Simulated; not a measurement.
**Quasiparticle gap of WSO (2H monolayer (Janus))**

Aim: the quasiparticle gap of WSO (2H monolayer (Janus)), starting from PBE.

Main program and level: unnamed code; PBE, then G0W0 on it, plane waves, PAW.

**1. Set-up**

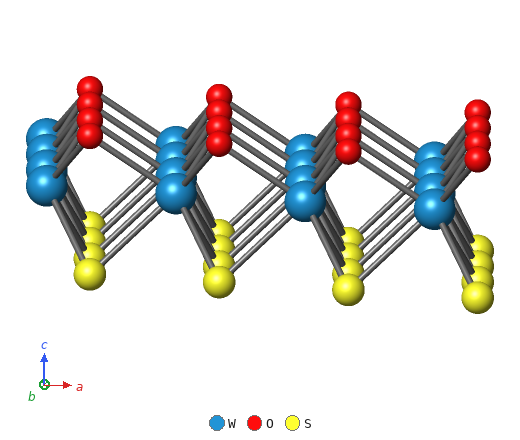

The cell as given, nearly edge on (tungsten blue, oxygen red, sulfur yellow). 4×4×1 cells are drawn.

The cell holds 3 atoms: 1 W, 1 O and 1 S. Its edges and angles: a = 3.005 Å, b = 3.005 Å, c = 28.800 Å, α = 90.0°, β = 90.0°, γ = 120.0°. Vacuum lies along c.

The structure was relaxed with PBE. The runs that relaxed it are not among those shown. Spin-orbit coupling is left out unless a step names it. The Coulomb interaction is cut off across the vacuum.

**2. The PBE band structure**

The cheap functional maps the bands first; the places of the edges decide which points the dearer methods must see.

This step: DFT, PBE, plane waves, PAW; PAW set soft_1.

input.yaml reads:

```yaml
crystal:
  lattice:
    - [3.0054232082, 0.0, 0.0]
    - [-1.5027116041, 2.6027728474, 0.0]
    - [0.0, 0.0, 28.8]
  atoms:
    - { symbol: W, position: [0.3333333333, 0.6666666667, 0.5081420806] }
    - { symbol: O, position: [0.6666666667, 0.3333333333, 0.5486219072] }
    - { symbol: S, position: [0.6666666667, 0.3333333333, 0.4513780928] }
  periodic: [true, true, false]
kpoints:
  mp_grid: { grid: [9, 9, 1] }
  band_path:
    path:
      - [0, 0, 0]
      - [0.5, 0, 0]
      - [0.3333333333333, 0.3333333333333, 0]
      - [0, 0, 0]
    npoints: 10
hamiltonian:
  xc: pbe
  pseudopotentials: { kind: paw, paw: { folder: soft_1 } }
scf:
  occupations: { method: fermi_dirac, width: 0.02 }
  n_extra_bands: 5
output:
  eigenvalues: true
  write_density: true
  write_potential: true
  elf: true
  volumetric_format: npy
```

Run with:

```
dft run input.yaml --threads 4 --pin off --max-ram 17510MiB --backend cpu --events-out ev --progress --plain --runs-dir out
```

Numbers of over 12 decimals in the logs are rounded to 6 here.

The program printed:

```text
scf.n_extra_bands = 5 over 13 filled bands (N_el = 26.0): the run solves 18 bands
Engine: dft, x86_64-unknown-linux-gnu
Pseudopotentials: kind: paw
Pseudopotential: W, paw, valence charge 14, recommended cutoff 420 eV (normal), soft_1/W.paw
Pseudopotential: O, paw, valence charge 6, recommended cutoff 420 eV (normal), soft_1/O.paw
Pseudopotential: S, paw, valence charge 6, recommended cutoff 420 eV (normal), soft_1/S.paw
Functional definition: PBE
  parameter kappa = 0.804
  parameter beta = 0.066725
  exchange = pbe_x(kappa = kappa, mu = beta*pi^2/3)
  correlation = pbe_c(beta = beta)
Crystal: 3 atoms, lattice volume = 225.286 Å³
Basis set: ecut = 420 eV, 4249 PW (Γ)
Bands: 18, of which v1, the nominal top of the filled ones, is band 13 counted from 1 (12 counted from 0)
Symmetry: 6 space group operations
Space group: P3m1 (ITA 156), of the structure as read, at distance tolerance 6.1e-5 Å
k-points: 12 of 81 (time reversal used)
Non-local potential: W, projectors of the file, l = 0: 3, l = 1: 2, l = 2: 2, l = 3: 1
Non-local potential: O, projectors of the file, l = 0: 2, l = 1: 2, l = 2: 1
Non-local potential: S, projectors of the file, l = 0: 2, l = 1: 2, l = 2: 1
PAW form: soft (Blöchl's): semilocal exchange-correlation on the pseudo side does not see the compensation charge
PAW one-centre angular grid: W, 590 points (default); XC on 64 Gauss nodes
PAW one-centre angular grid: O, 110 points (default); XC on 64 Gauss nodes
PAW one-centre angular grid: S, 110 points (default); XC on 64 Gauss nodes
Initial density: superposition of atomic densities (neutral atoms: chi_scale 0, normalization atom)
Initial wavefunctions: pseudopotential atomic-orbital guess
Functional: x = pbe(κ = 0.804, μ = 0.219515), c = pbe(β = 0.066725)
SCF iter   1: F=—  HF=-11858.380157 eV  |F-HF|=—  |Δ(HF+E_count)|=         —  Δρ=5.15e-2  dr2=7.16e0  ethr=3.10e-3  ⟨swp⟩=17.0  Hψ=2418  notcnv=0
preconditioner: auto → none  [insulator: Δε(μ)=2.181 eV  Ē_g=11.727 eV  σ=0.020 eV  W_gap=1.00  n_scr=16 (ndim 8)  ℏωp=10.5 eV  f_vac=0.775  D(μ)=0.00/eV (n_scr^D=0)  ε∞_Penn≈1.8]
SCF iter   2: F=—  HF=-11860.441007 eV  |F-HF|=—  |Δ(HF+E_count)|=    2.06e0  Δρ=9.11e-2  dr2=4.75e1  ethr=3.10e-3  ⟨swp⟩=6.6  Hψ=923  notcnv=0  defer=12  recentre
preconditioner: auto → LDOS  [insulator: Δε(μ)=0.096 eV  Ē_g=9.827 eV  σ=0.020 eV  W_gap=0.75  n_scr=16 (ndim 8)  ℏωp=10.5 eV  f_vac=0.781  D(μ)=1.68/eV (n_scr^D=10)  ε∞_Penn≈2.1  β→1.0]
SCF iter   3: F=—  HF=-11857.215096 eV  |F-HF|=—  |Δ(HF+E_count)|=    3.23e0  Δρ=2.75e-2  dr2=2.22e0  ethr=3.10e-3  ⟨swp⟩=5.6  Hψ=828  notcnv=0
SCF iter   4: F=—  HF=-11857.090426 eV  |F-HF|=—  |Δ(HF+E_count)|=   1.25e-1  Δρ=1.29e-2  dr2=2.92e0  ethr=3.10e-3  ⟨swp⟩=4.7  Hψ=670  notcnv=0  defer=12
SCF iter   5: F=—  HF=-11856.784616 eV  |F-HF|=—  |Δ(HF+E_count)|=   3.06e-1  Δρ=4.82e-3  dr2=6.45e-2  ethr=3.10e-3  ⟨swp⟩=3.9  Hψ=465  notcnv=0  defer=12
SCF iter   6: F=—  HF=-11856.781038 eV  |F-HF|=—  |Δ(HF+E_count)|=   3.58e-3  Δρ=1.46e-3  dr2=2.14e-2  ethr=2.48e-4  ⟨swp⟩=3.9  Hψ=559  notcnv=0  defer=12
SCF iter   7: F=—  HF=-11856.778970 eV  |F-HF|=—  |Δ(HF+E_count)|=   2.07e-3  Δρ=5.49e-4  dr2=2.15e-3  ethr=8.24e-5  ⟨swp⟩=3.2  Hψ=326  notcnv=0  defer=12
SCF iter   8: F=—  HF=-11856.779040 eV  |F-HF|=—  |Δ(HF+E_count)|=   7.00e-5  Δρ=2.10e-4  dr2=3.01e-4  ethr=8.26e-6  ⟨swp⟩=3.6  Hψ=516  notcnv=0  defer=12
SCF iter   9: F=—  HF=-11856.779016 eV  |F-HF|=—  |Δ(HF+E_count)|=   2.37e-5  Δρ=7.70e-5  dr2=3.21e-5  ethr=1.16e-6  ⟨swp⟩=3.2  Hψ=331  notcnv=0  defer=12
SCF iter  10: F=—  HF=-11856.778998 eV  |F-HF|=—  |Δ(HF+E_count)|=   1.83e-5  Δρ=3.87e-5  dr2=7.07e-6  ethr=1.24e-7  ⟨swp⟩=3.7  Hψ=446  notcnv=0  defer=12
SCF iter  11: F=—  HF=-11856.778997 eV  |F-HF|=—  |Δ(HF+E_count)|=   7.16e-7  Δρ=2.21e-5  dr2=2.87e-6  ethr=2.72e-8  ⟨swp⟩=1.9  Hψ=299  notcnv=0  defer=12
SCF iter  12: F=-11856.778997 eV  HF=-11856.778997 eV  |F-HF|=8.64e-8  |Δ(HF+E_count)|=   2.72e-7  Δρ=2.69e-6  dr2=9.04e-8  ethr=3.85e-10  ⟨swp⟩=16.6  Hψ=1426  notcnv=0
SCF 1 converged in 12 iterations: F = -11856.778997 eV  dr2 = 9.04e-8
  greatest PAW one-centre occupation: 0.999 electrons in one spin orbital (limit 2), on the W atom at site 0 (counted from 0), in its partial waves of l = 0
NSCF: frozen V_eff on 31 k-points
WARN: The output density's exchange-correlation potential varies sharply where the density is thin. Do not read a vacuum level from v_tot or v_xc, or from such a field of the output density. On a cell that repeats whose density bears no net charge and no dipole along the vacuum's axis use v_es (v_loc + v_h of the components); under efield.dipole_correction with no amplitude use v_es + v_field, which holds any externa [...]
SCF converged after 12 iterations
Free energy (F): -11856.778997 eV
Harris-Foulkes:  -11856.778997 eV  (|F-HF|=8.64e-8)
Internal energy: -11856.778997 eV  (E = F + TS)
E sigma→0 (E₀):  -11856.778997 eV
Fermi energy:    -4.842684 eV
--- Per-component energies (eV) ---
  E_band       = -655.996255
  E_kinetic    = 694.718636
  E_local      = -47820.802204  (includes V_loc(G=0)·N_el)
  E_nonlocal   = 61.333535
  E_hartree    = 23513.777112
  E_xc         = -427.848014
  E_vxc        = -404.998057  (∫ρ·V_xc dr)
  E_paw        = -9348.069444  (= ΣΔE_a)
  E_vpaw       = -213.811907  (= ΣTr[D̂ρ^β])
  E_aug_tail   = 0.000891  (compensation charges beyond the density's cutoff)
  E_ewald      = 21470.110490
  E_smearing   = -0.000000  (= −TS)
  E_closure    = -0.000000  (closes the sum)
  Σ components = -11856.778997   (vs F -11856.778997, Δ=0.00e0)
--- Band table (eV; the first three rows and the last of 12) ---
  k-point 0: bands = [... 9 lower, -9.1036, -7.8392, -7.8392, -5.6121, -3.2753, -3.2753, -2.7478, -2.7478, ... 1 higher]
  k-point 1: bands = [... 9 lower, -9.1452, -8.2158, -8.0175, -5.8561, -3.4423, -3.2785, -3.0219, -2.4845, ... 1 higher]
  k-point 2: bands = [... 9 lower, -9.9395, -8.4802, -8.2252, -6.6090, -3.6604, -3.3128, -2.8127, -1.8292, ... 1 higher]
  k-point 11: bands = [... 9 lower, -10.6445, -9.8204, -8.8193, -6.5600, -4.0594, -2.4802, -1.6243, -0.8737, ... 1 higher]
```

Run time: 2.7 s. Hardware: 4 threads of Intel Xeon 6975P-C (Granite Rapids), shared host; peak memory 0.5 GiB.

The column dr2 measures how far the density is from self-consistency, as an energy; F and HF (Harris–Foulkes) agree once it is small.

Numbers from this step:

```yaml
filled_bands: 13
gap: 1.553 eV
valence_top_at: Γ
conduction_bottom_at: K
least_direct_gap: 2.327 eV
cell_height: 28.80 Å
thickness_between_outer_atoms: 2.801 Å
ionisation_potential_top_face: 6.420 eV
electron_affinity_top_face: 4.867 eV
```

The gap is indirect, with the least direct gap 0.77 eV higher.

The electronic bands at the labelled points (eV, zero at the top of the highest nominally filled band):

| point | band 10 | band 11 | band 12 | band 13 | band 14 | band 15 | band 16 | band 17 |
| --- | --- | --- | --- | --- | --- | --- | --- | --- |
| Γ | -3.49 | -2.23 | -2.23 | 0.00 | 2.34 | 2.34 | 2.86 | 2.86 |
| M | -5.12 | -3.02 | -2.33 | -1.34 | 2.52 | 2.99 | 3.55 | 4.61 |
| K | -5.03 | -4.21 | -3.21 | -0.95 | 1.55 | 3.13 | 3.99 | 4.74 |
| Γ | -3.49 | -2.23 | -2.23 | 0.00 | 2.34 | 2.34 | 2.86 | 2.86 |

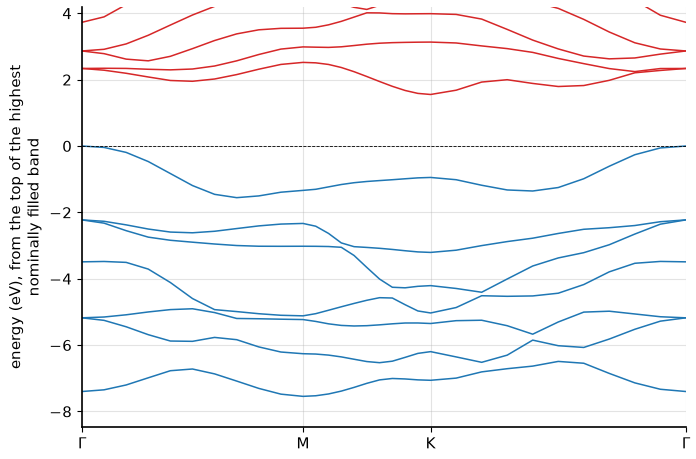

Electronic bands along the path; lines of filled and empty bands in two colours.

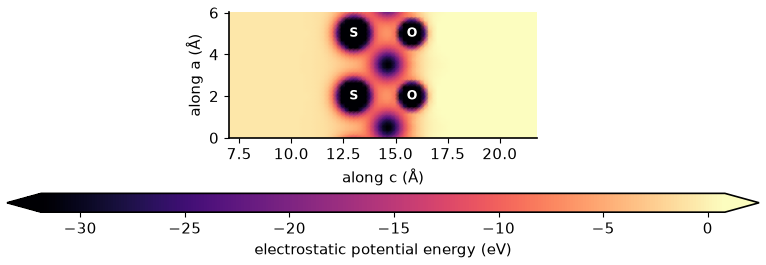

Electrostatic potential energy in the ca plane at fractional y = 0.333, with atoms of O and S within 0.2 Å of it. With pseudopotentials it is smooth inside the atoms' cores, unlike the true potential. The far vacuum is left out of the map.

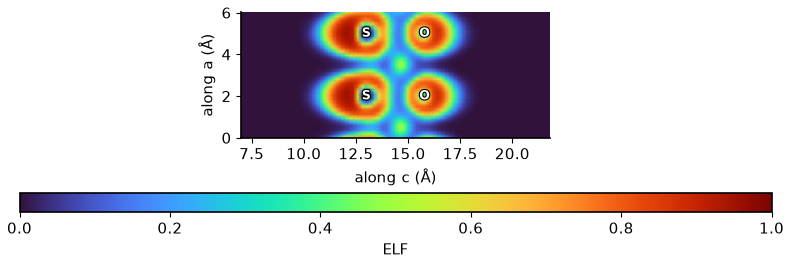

ELF in the ca plane at fractional y = 0.333, with atoms of O and S within 0.2 Å of it. It is the smooth field of the valence electrons, not physical close to the nuclei. The far vacuum is left out of the map.

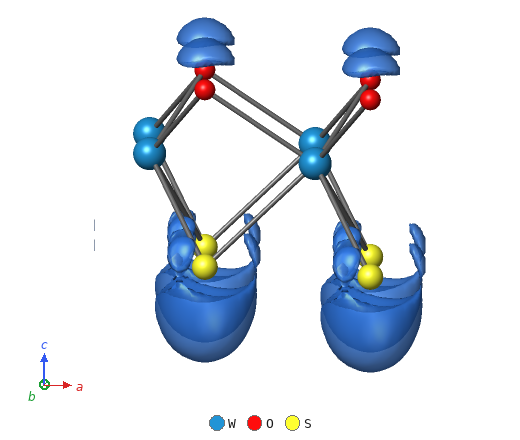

Surface of ELF = 0.85. 2×2×1 cells are drawn.

**3. One-shot GW**

Now the one-shot GW correction: screening in the RPA, then the self-energy of the levels asked for. This step takes PAW set soft_1 files.

This step: G0W0 on PBE, plane waves, PAW; PAW set soft_1.

input.yaml, the sections that differ from step 2:

```yaml
kpoints:
  mp_grid: { grid: [6, 6, 1] }
scf:
  occupations: { method: fixed }
  convergence: { dr2_threshold: 1.0e-10 }
gw:
  n_empty_bands: 436
  ecut_chi: 90.0
  qp_bands: [v2, c2]
  qp_kpoints: band_edges
  screening: { model: contour_deformation }
# crystal, hamiltonian: as in step 2
# output: removed
```

The program printed:

```text
[...]
Crystal: 3 atoms, lattice volume = 225.286 Å³
Basis set: ecut = 420 eV, 4249 PW (Γ)
Bands: 17, of which v1, the nominal top of the filled ones, is band 13 counted from 1 (12 counted from 0)
Symmetry: 6 space group operations
[...]
k-points: 7 of 36 (time reversal used)
[...]
SCF iter   1: F=—  HF=-11858.377556 eV  |F-HF|=—  |Δ(HF+E_count)|=         —  Δρ=5.16e-2  dr2=7.16e0  ethr=3.10e-3  ⟨swp⟩=7.6  Hψ=833  notcnv=0  defer=13
[...]
SCF iter  15: F=-11856.779041 eV  HF=-11856.779041 eV  |F-HF|=9.09e-12  |Δ(HF+E_count)|=  5.46e-12  Δρ=7.94e-8  dr2=9.74e-12  ethr=1.00e-12  ⟨swp⟩=11.9  Hψ=752  notcnv=0
SCF 1 converged in 15 iterations: F = -11856.779041 eV  dr2 = 9.74e-12
[...]
NSCF: frozen V_eff on 7 k-points
G₀W₀ screening: q 1/7
[... further progress lines ...]
SCF converged after 15 iterations
Free energy (F): -11856.779041 eV
[...]
Internal energy: -11856.779041 eV  (E = F + TS)
E sigma→0 (E₀):  -11856.779041 eV
Fermi energy:    -5.611191 eV
[...]
--- Band table (eV; the first three rows and the last of 7) ---
  k-point 0: bands = [... 9 lower, -9.1025, -7.8372, -7.8372, -5.6112, -3.2735, -3.2735, -2.7456, -2.7456]
  k-point 1: bands = [... 9 lower, -9.4380, -8.3977, -8.1493, -6.1939, -3.5708, -3.3060, -3.0152, -2.1725]
  k-point 2: bands = [... 9 lower, -10.5803, -8.5974, -8.1271, -7.1536, -3.5074, -3.1008, -2.2908, -1.2633]
  k-point 6: bands = [... 9 lower, -10.6434, -9.8195, -8.8183, -6.5573, -4.0577, -2.4784, -1.6219, -0.8719]
--- G₀W₀: contour deformation, 7 samples at zero and on the imaginary axis and 2 off it, 36 q-points, 436 empty bands' worth ---
  eigenvalues of the whole cell's RPA ε∞ on this k-mesh (on a slab, of 1 + 4πα/V) = 1.1440, 3.2190, 3.2190; static W/v taken at q = 0 is 0.519335
  gw.qp_kpoints: band_edges: 7 of 7 stored k-points solved, in 1 pass; an edge of the gap read off the rows below is read off those points alone
    ik  band        ε_KS         Σx   Σc(E_QP)       V_xc       Z   E_QP_lin       E_QP  E_QP is
     0    12     -7.8372   -21.0715     1.7984   -18.9124  0.7326    -8.2001    -8.1979  root
     0    13     -5.6112   -20.7834     1.2757   -19.3022  0.7346    -5.8173    -5.8166  root
     0    14     -3.2735   -16.6365    -3.8242   -21.2758  0.7328    -2.4413    -2.4584  root
     0    15     -3.2735   -16.6365    -3.8242   -21.2758  0.7328    -2.4413    -2.4584  root
     1    12     -8.1493   -20.5167     1.8220   -18.2875  0.7316    -8.5606    -8.5566  root
     1    13     -6.1939   -21.4629     1.5678   -19.6679  0.7307    -6.4220    -6.4210  root
     1    14     -3.5708   -14.3207    -3.7501   -18.7586  0.7412    -2.8712    -2.8830  root
     1    15     -3.3060   -16.0770    -3.7308   -20.5565  0.7316    -2.5428    -2.5574  root
     2    12     -8.1271   -20.6152     2.2073   -17.9702  0.7315    -8.5701    -8.5648  root
     2    13     -7.1536   -20.9758     1.9479   -18.7188  0.7245    -7.4652    -7.4627  root
     2    14     -3.5074   -14.0562    -4.0081   -18.7343  0.7393    -2.8255    -2.8375  root
     2    15     -3.1008   -16.2423    -4.2159   -21.1762  0.7314    -2.3682    -2.3827  root
     3    12     -7.9445   -20.8920     2.4699   -17.9903  0.7321    -8.3814    -8.3763  root
     3    13     -6.9487   -20.8925     2.0212   -18.5459  0.7308    -7.2768    -7.2741  root
     3    14     -3.0905   -14.3349    -4.4161   -19.4150  0.7293    -2.4121    -2.4266  root
     3    15     -2.6225   -17.0642    -4.6659   -22.4489  0.7221    -1.8866    -1.9036  root
     4    12     -8.2464   -20.3028     2.6074   -17.1955  0.7244    -8.7531    -8.7463  root
     4    13     -6.8622   -21.4955     1.8308   -19.3913  0.7278    -7.1374    -7.1356  root
     4    14     -3.8170   -14.3135    -3.6930   -18.6689  0.7441    -3.1443    -3.1547  root
     4    15     -2.9706   -15.5924    -4.2647   -20.5594  0.7263    -2.2525    -2.2684  root
     5    12     -8.5884   -21.6671     3.2987   -17.8852  0.7092    -9.0781    -9.0716  root
     5    13     -6.8294   -20.6384     1.4699   -18.8597  0.7352    -7.1402    -7.1381  root
     5    14     -3.5009   -15.4386    -3.8960   -20.0002  0.7340    -2.8235    -2.8355  root
     5    15     -2.6462   -15.4665    -4.5148   -20.7213  0.7267    -1.8877    -1.9061  root
     6    12     -8.8183   -22.6662     3.6843   -18.5404  0.6971    -9.2656    -9.2598  root
     6    13     -6.5573   -20.0562     0.8984   -18.8674  0.7419    -6.8493    -6.8477  root
     6    14     -4.0577   -16.2960    -3.7113   -20.6418  0.7397    -3.4142    -3.4234  root
     6    15     -2.4784   -13.5900    -4.3247   -18.6833  0.7332    -1.6905    -1.7098  root
```

Wall time 93 s (4 threads); peak memory 3.5 GiB.

This step gave:

| Quantity | Value |
| --- | --- |
| bands summed | 449 |
| plane waves in the screening matrix | 447 |
| q-points in the mesh | 36 |
| G0W0 gap on the mesh | 2.393 eV |
| k of the valence top | 0, 0, 0 |
| k of the conduction bottom | 0.3333, 0.3333, 0 |
| starting gap on the mesh | 1.553 eV |
| Z at the valence top | 0.7346 |
| Z at the conduction bottom | 0.7397 |
| least direct G0W0 gap on the computed points | 3.358 eV |

The gap on the mesh goes from 1.55 eV to 2.39 eV, a correction of +0.84 eV. Between the two edge states, bare exchange in place of the xc potential would open the gap by 5.83 eV, and correlation takes back 4.99 eV.

[end of part 1 of 2]

[Paths, hosts, dates, memory and timing lines, banners, echoed tables and standing remarks are left out of the program output.]

[Logs are printed without paths, hosts, clocks, repeated set-up lines and the standing remarks that a program may print on its own settings, such as how far it seeks lower states.]

[Runs of the session that timed out or met a known fault of the program may be left out.]

[Cells called generated may have been cut or substituted from an entry of the Crystallography Open Database or the Materials Project.]

[Hosts, paths, dates, database ids (printed as entryN), source tags and the programs' standing remarks are cut or masked in the printed files.]
